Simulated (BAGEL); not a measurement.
# One shape, several levels: doublet C3H4ClF+

Aim: a comparison of 6 runs (UHF/STO-3G, UHF/3-21G, ROHF/6-31G*, UHF/6-31G*, ROHF/cc-pVDZ, UHF/cc-pVDZ) of doublet C3H4ClF+. 

Program for the calculation: BAGEL 1.2.2.

## 1. The structure to begin with

C3H4ClF+ has 9 atoms, charge +1, and is taken as a doublet. SMILES of the parent species: `C/C(F)=C\Cl`. The shape is that of a GFN2-xTB optimisation. That shape belongs to the parent species and isn't relaxed for this state.

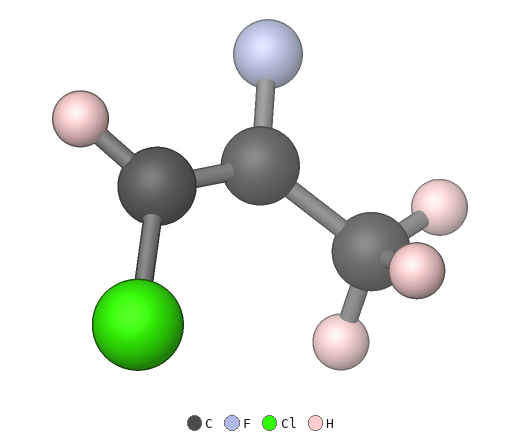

The structure, seen from a chosen angle (carbon dark grey, fluorine light blue, chlorine green, hydrogen pink).

## 2. The energy at UHF/STO-3G (density fitting with qzvpp-jkfit) (run 1)

Contents of calc.json:

```json
{ "bagel" : [

{
  "title" : "molecule",
  "basis" : "sto-3g",
  "df_basis" : "qzvpp-jkfit",
  "angstrom" : "true",
  "geometry" : [
    { "atom" : "C", "xyz" : [      -0.140970,      -1.122640,      -0.219010 ] },
    { "atom" : "C", "xyz" : [       0.519750,       0.191320,       0.009940 ] },
    { "atom" : "F", "xyz" : [       1.869600,       0.167990,      -0.067980 ] },
    { "atom" : "C", "xyz" : [      -0.056480,       1.355560,       0.276800 ] },
    { "atom" : "Cl", "xyz" : [      -1.760720,       1.494330,       0.397310 ] },
    { "atom" : "H", "xyz" : [      -0.712410,      -1.417110,       0.659810 ] },
    { "atom" : "H", "xyz" : [       0.612040,      -1.877480,      -0.426680 ] },
    { "atom" : "H", "xyz" : [      -0.828690,      -1.058450,      -1.060600 ] },
    { "atom" : "H", "xyz" : [       0.497880,       2.266470,       0.430410 ] }
  ]
},

{
  "title" : "uhf",
  "charge" : 1,
  "nopen" : 1
},

{
  "title" : "print",
  "file" : "orbitals.molden",
  "orbitals" : "true"
}

]}
```

The run is started by

```bash
$ BAGEL_NUM_THREADS=1 BAGEL calc.json > calc.out
```

The log of the run:

```text
* using 1 threads per process

  ===============================================================
  ===============================================================

  *** Geometry ***

  { "atom" : "C", "xyz" : [     -0.266395,     -2.121482,     -0.413869 ] },
  { "atom" : "C", "xyz" : [      0.982185,      0.361542,      0.018784 ] },
  { "atom" : "F", "xyz" : [      3.533032,      0.317455,     -0.128464 ] },
[... 5 lines of this table left out ...]
  { "atom" : "H", "xyz" : [      0.940857,      4.283008,      0.813357 ] },

  Number of auxiliary basis functions:      502

  Since a DF basis is specified, we compute 2- and 3-index integrals:
    o Being stored without compression. Storage requirement is 0.004 GB

  Number of basis functions:       33
  Number of electrons      :       48

    * METHOD: MOLECULE                             0.20

  *** Open-shell HF ***

  === Nuclear Repulsion ===
   211.7019076763

      * DIIS with orbital gradients will be used.

  === UHF iteration (sto-3g) ===
      0       -666.65462561          0.04445780           0.06
      1       -666.81045729          0.02197827           0.05
      2       -666.84320389          0.00987842           0.05
[... 17 lines of this table left out ...]
     20       -666.85154799          0.00000000           0.05
    * SCF iteration converged.

    * S^2 (UHF) is 0.7585

    * Permanent dipole moment:
           (   -0.790544,     0.286278,     0.099513) a.u.

    * METHOD: UHF                                  1.26

    * METHOD: PRINT                                0.00

  ===============================================================
```

Wall time 1.6 s (1 thread of Arm Neoverse V1, shared host).

## 3. The energy at UHF/3-21G (density fitting with qzvpp-jkfit) (run 2)

Contents of input.json:

```json
{ "bagel" : [

{
  "title" : "molecule",
  "basis" : "3-21g",
  "df_basis" : "qzvpp-jkfit",
  "angstrom" : true,
  "geometry" : [
    { "atom" : "C", "xyz" : [      -0.140970,      -1.122640,      -0.219010 ] },
    { "atom" : "C", "xyz" : [       0.519750,       0.191320,       0.009940 ] },
    { "atom" : "F", "xyz" : [       1.869600,       0.167990,      -0.067980 ] },
    { "atom" : "C", "xyz" : [      -0.056480,       1.355560,       0.276800 ] },
    { "atom" : "Cl", "xyz" : [      -1.760720,       1.494330,       0.397310 ] },
    { "atom" : "H", "xyz" : [      -0.712410,      -1.417110,       0.659810 ] },
    { "atom" : "H", "xyz" : [       0.612040,      -1.877480,      -0.426680 ] },
    { "atom" : "H", "xyz" : [      -0.828690,      -1.058450,      -1.060600 ] },
    { "atom" : "H", "xyz" : [       0.497880,       2.266470,       0.430410 ] }
  ]
},

{
  "title" : "uhf",
  "charge" : 1,
  "nopen" : 1
},

{
  "title" : "print",
  "file" : "orbitals.molden",
  "orbitals" : true
}

]}
```

The run is started by

```bash
$ BAGEL_NUM_THREADS=1 BAGEL input.json > input.out
```

The log of the run:

```text
* using 1 threads per process

  ===============================================================
  ===============================================================

  *** Geometry ***

  { "atom" : "C", "xyz" : [     -0.266395,     -2.121482,     -0.413869 ] },
  { "atom" : "C", "xyz" : [      0.982185,      0.361542,      0.018784 ] },
  { "atom" : "F", "xyz" : [      3.533032,      0.317455,     -0.128464 ] },
[... 5 lines of this table left out ...]
  { "atom" : "H", "xyz" : [      0.940857,      4.283008,      0.813357 ] },

  Number of auxiliary basis functions:      502

  Since a DF basis is specified, we compute 2- and 3-index integrals:
    o Being stored without compression. Storage requirement is 0.013 GB

  Number of basis functions:       57
  Number of electrons      :       48

    * METHOD: MOLECULE                             0.21

  *** Open-shell HF ***

  === Nuclear Repulsion ===
   211.7019076763

      * DIIS with orbital gradients will be used.

  === UHF iteration (3-21g) ===
      0       -670.97652618          0.04173010           0.10
      1       -671.07587373          0.02694678           0.10
      2       -671.10294741          0.01787924           0.10
[... 18 lines of this table left out ...]
     21       -671.12234774          0.00000001           0.10
    * SCF iteration converged.

    * S^2 (UHF) is 0.7556

    * Permanent dipole moment:
           (   -0.060047,     0.275084,     0.057227) a.u.

    * METHOD: UHF                                  2.31

    * METHOD: PRINT                                0.01

  ===============================================================
```

Wall time 2.7 s (1 thread of Arm Neoverse V1, shared host); peak memory 0.091 GiB.

Run 3 isn't shown in full; the table further down has it.

## 4. A single-point energy at UHF/6-31G(d) (density fitting with qzvpp-jkfit, spherical functions) (run 4)

calc.json: that of step 2 with these lines changed.

```diff
@@ -4,3 +4,3 @@
   "title" : "molecule",
-  "basis" : "sto-3g",
+  "basis" : "6-31gs.json",
   "df_basis" : "qzvpp-jkfit",
```

The basis set 6-31G* is read from a file made from the Basis Set Exchange's data (not shown).

The run is started by

```bash
$ BAGEL_NUM_THREADS=1 BAGEL calc.json > calc.out
```

The log of the run:

```text
* using 1 threads per process

  ===============================================================
  ===============================================================

  *** Geometry ***

  { "atom" : "C", "xyz" : [     -0.266395,     -2.121482,     -0.413869 ] },
  { "atom" : "C", "xyz" : [      0.982185,      0.361542,      0.018784 ] },
  { "atom" : "F", "xyz" : [      3.533032,      0.317455,     -0.128464 ] },
[... 5 lines of this table left out ...]
  { "atom" : "H", "xyz" : [      0.940857,      4.283008,      0.813357 ] },

  Number of auxiliary basis functions:      502

  Since a DF basis is specified, we compute 2- and 3-index integrals:
    o Being stored without compression. Storage requirement is 0.027 GB

  Number of basis functions:       82
  Number of electrons      :       48

    * METHOD: MOLECULE                             0.28

  *** Open-shell HF ***

  === Nuclear Repulsion ===
   211.7019076763

      * DIIS with orbital gradients will be used.

  === UHF iteration (6-31gs.json) ===
      0       -674.33549862          0.03469931           0.16
      1       -674.44422639          0.02261220           0.15
      2       -674.47608668          0.01527542           0.15
[... 19 lines of this table left out ...]
     22       -674.50255990          0.00000001           0.16
    * SCF iteration converged.

    * S^2 (UHF) is 0.7568

    * Permanent dipole moment:
           (   -0.051268,     0.192822,     0.040448) a.u.

    * METHOD: UHF                                  3.78

    * METHOD: PRINT                                0.02

  ===============================================================
```

It took 4.2 s on 1 thread of Arm Neoverse V1, shared host; peak memory 0.12 GiB.

Run 5 isn't shown in full; the table further down has it.

## 5. A single-point energy at UHF/cc-pVDZ (density fitting with qzvpp-jkfit) (run 6)

Contents of hf.json:

```json
{ "bagel" : [

{
  "title" : "molecule",
  "basis" : "cc-pvdz.json",
  "df_basis" : "qzvpp-jkfit",
  "angstrom" : "true",
  "geometry" : [
    { "atom" : "C", "xyz" : [   -0.140970,   -1.122640,   -0.219010 ] },
    { "atom" : "C", "xyz" : [    0.519750,    0.191320,    0.009940 ] },
    { "atom" : "F", "xyz" : [    1.869600,    0.167990,   -0.067980 ] },
    { "atom" : "C", "xyz" : [   -0.056480,    1.355560,    0.276800 ] },
    { "atom" : "Cl", "xyz" : [   -1.760720,    1.494330,    0.397310 ] },
    { "atom" : "H", "xyz" : [   -0.712410,   -1.417110,    0.659810 ] },
    { "atom" : "H", "xyz" : [    0.612040,   -1.877480,   -0.426680 ] },
    { "atom" : "H", "xyz" : [   -0.828690,   -1.058450,   -1.060600 ] },
    { "atom" : "H", "xyz" : [    0.497880,    2.266470,    0.430410 ] }
  ]
},
{ "title" : "uhf", "charge" : 1, "nopen" : 1 },
{ "title" : "print", "file" : "orbitals.molden", "orbitals" : "true" }

]}
```

The basis set cc-pVDZ is read from a file made from the Basis Set Exchange's data (not shown).

The run is started by

```bash
$ BAGEL_NUM_THREADS=1 BAGEL hf.json > hf.out
```

The log of the run:

```text
* using 1 threads per process

  ===============================================================
  ===============================================================

  *** Geometry ***

  { "atom" : "C", "xyz" : [     -0.266395,     -2.121482,     -0.413869 ] },
  { "atom" : "C", "xyz" : [      0.982185,      0.361542,      0.018784 ] },
  { "atom" : "F", "xyz" : [      3.533032,      0.317455,     -0.128464 ] },
[... 5 lines of this table left out ...]
  { "atom" : "H", "xyz" : [      0.940857,      4.283008,      0.813357 ] },

  Number of auxiliary basis functions:      502

  Since a DF basis is specified, we compute 2- and 3-index integrals:
    o Being stored without compression. Storage requirement is 0.035 GB

  Number of basis functions:       94
  Number of electrons      :       48

    * METHOD: MOLECULE                             0.31

  *** Open-shell HF ***

  === Nuclear Repulsion ===
   211.7019076763

      * DIIS with orbital gradients will be used.

  === UHF iteration (cc-pvdz.json) ===
      0       -674.36438019          0.02665421           0.18
      1       -674.48521573          0.01710760           0.18
      2       -674.51675218          0.01100904           0.19
[... 19 lines of this table left out ...]
     22       -674.54172011          0.00000001           0.19
    * SCF iteration converged.

    * S^2 (UHF) is 0.7576

    * Permanent dipole moment:
           (    0.010879,     0.199813,     0.038564) a.u.

    * METHOD: UHF                                  4.38

    * METHOD: PRINT                                0.02

  ===============================================================
```

It took 5.1 s on 1 thread of Arm Neoverse V1, shared host; peak memory 0.14 GiB.

## 6. The series

| run | level | energy (Eh) | ⟨S²⟩ | wall time |
| --- | --- | --- | --- | --- |
| 1 | UHF/STO-3G (density fitting with qzvpp-jkfit) | -666.851548 | 0.758 | 1.6 s |
| 2 | UHF/3-21G (density fitting with qzvpp-jkfit) | -671.122348 | 0.756 | 2.7 s |
| 3 | ROHF/6-31G* (density fitting with qzvpp-jkfit, spherical functions) | -674.499661 | 0.750 | 3.6 s |
| 4 | UHF/6-31G* (density fitting with qzvpp-jkfit, spherical functions) | -674.502560 | 0.757 | 4.2 s |
| 5 | ROHF/cc-pVDZ (density fitting with qzvpp-jkfit) | -674.538633 | 0.750 | 4.2 s |
| 6 | UHF/cc-pVDZ (density fitting with qzvpp-jkfit) | -674.541720 | 0.758 | 5.1 s |

## 7. Results

| quantity | value |
| --- | --- |
| run 6: total energy | -674.54172 Eh |
| run 6: ⟨S²⟩ | 0.758 |

In words: In run 1 the basis is minimal, so the values are rough. All runs together took 21 s, the longest 5.1 s.
